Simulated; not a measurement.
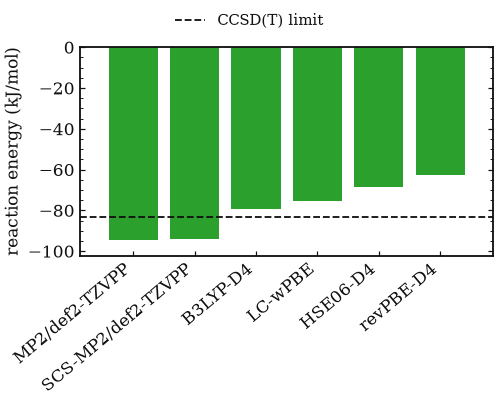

Electronic reaction energy of Si₂H₄OClF (O[SiH](F)[SiH2]Cl) + C₂H₇N (CCN) → C₂H₈ClNSi (CCN[SiH2]Cl) + SiH₃OF (O[SiH2]F) (SMILES in brackets) at several levels (functionals in def2-TZVPP unless a basis is named), isolated molecules at PBE0-D4 triple-zeta geometries, minima by their frequencies, no zero-point or thermal terms. The line is frozen-core CCSD(T) at the basis limit (MP2 extrapolated from triple and quadruple zeta, plus CCSD(T) less MP2 in a smaller set). No dispersion term is added to LC-wPBE. The distance of MP2/def2-TZVPP and SCS-MP2/def2-TZVPP to the limit includes basis error.

### What range do the values span, the line included?

From −94.6 kJ/mol (MP2/def2-TZVPP) to −62.6 kJ/mol (revPBE-D4).

### Which level comes closest to the line (CCSD(T) limit), and which misses most?

Closest B3LYP-D4 (−79.5 kJ/mol), against −83.5 kJ/mol; farthest revPBE-D4 (−62.6 kJ/mol).

Caveats: one conformer of each flexible molecule.
